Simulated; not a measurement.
Input of the run:

```
crystal:
  lattice:
    - [4.8461894, 0.0, 0.0]
    - [-0.6318302, 4.8360797, 0.0]
    - [-2.0069413, -0.527965, 8.2032255]
  atoms:
    - { symbol: As, position: [0.816744, 0.485404, 0.967271] }
    - { symbol: As, position: [0.533552, 0.877425, 0.501822] }
    - { symbol: As, position: [0.970823, 0.96879, 0.247528] }
    - { symbol: As, position: [0.061355, 0.059509, 0.76147] }
    - { symbol: O, position: [0.791244, 0.208958, 0.148807] }
    - { symbol: O, position: [0.076197, 0.73034, 0.121774] }
    - { symbol: O, position: [0.10502, 0.309688, 0.922159] }
    - { symbol: O, position: [0.876205, 0.749934, 0.788501] }
    - { symbol: O, position: [0.756897, 0.774079, 0.351234] }
    - { symbol: O, position: [0.306448, 0.109455, 0.371076] }
    - { symbol: O, position: [0.819313, 0.164887, 0.588764] }
    - { symbol: O, position: [0.386202, 0.061529, 0.729595] }
basis:
  ecutwfc: 420
kpoints:
  mp_grid: { grid: [6, 6, 4] }
  band_path:
    path:
      - [[0.0, 0.0, 0.0], [0.0, 0.0, -0.5]]
      - [[0.0, -0.5, 0.0], [0.0, 0.0, 0.0], [-0.5, 0.0, 0.0]]
      - [[-0.5, 0.5, 0.5], [0.0, 0.0, 0.0], [-0.5, 0.5, 0.0]]
      - [[-0.5, 0.0, 0.5], [0.0, 0.0, 0.0], [0.0, 0.5, -0.5]]
    npoints: 10
hamiltonian:
  xc: pbe
scf:
  occupations: { method: gaussian, width: 0.02 }
  n_extra_bands: 30
output:
  forces: true
  stress: true
  eigenvalues: true
  populations: true
  dos: { projected: true, de: 0.02, nscf_kmesh: { grid: [9, 9, 6] } }
  bader: false
  write_density: true
  write_potential: true
  elf: true
  volumetric_format: npy
```

Command:
```bash
dft run input.yaml --threads 4 --pin off --max-ram 8192MiB --backend cpu --events-out ev --progress --plain --runs-dir out
```

Predict the main features of the band structure and density of states. The path is Γ–X|Y–Γ–Z|R2–Γ–T2|U2–Γ–V2.

The bands leave a gap. The gap along this path is 3.29 eV and indirect, from the valence-band top at Y to the conduction-band bottom between Γ and T2; the smallest direct gap is 3.67 eV, between Γ and T2. The top valence level at Y is a single band, not degenerate (spin aside). The top valence band spans 0.4 eV and the lowest conduction band 0.5 eV. The direct gaps are 3.98 eV at V2 and 4.05 eV at Γ.

The structure is an invented one, so it need not be a known or stable phase.

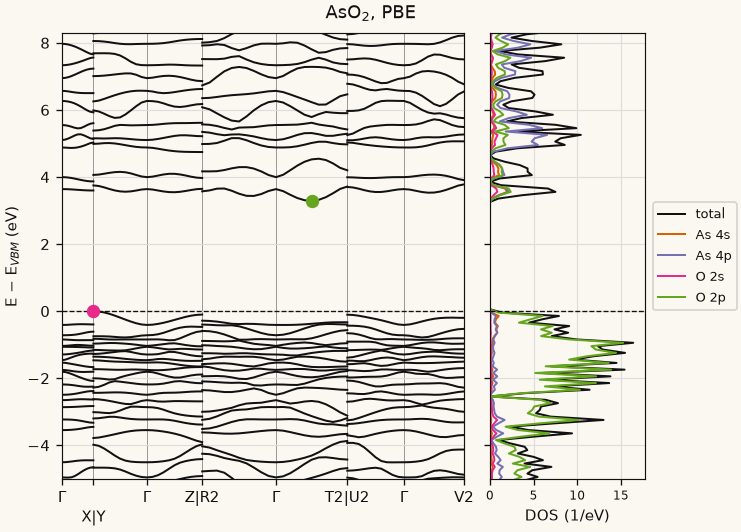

Band structure and density of states. Energies are counted from the top of the valence band. The partial curves are projected on Löwdin-orthogonalised atomic shells.

Timing: the PBE single point behind this (12 atoms in its input) took 2.9 min on 4 threads of AMD EPYC 7R43 (Zen 3), with a peak memory of 2.4 GiB. The host was shared, and the program was a development build.
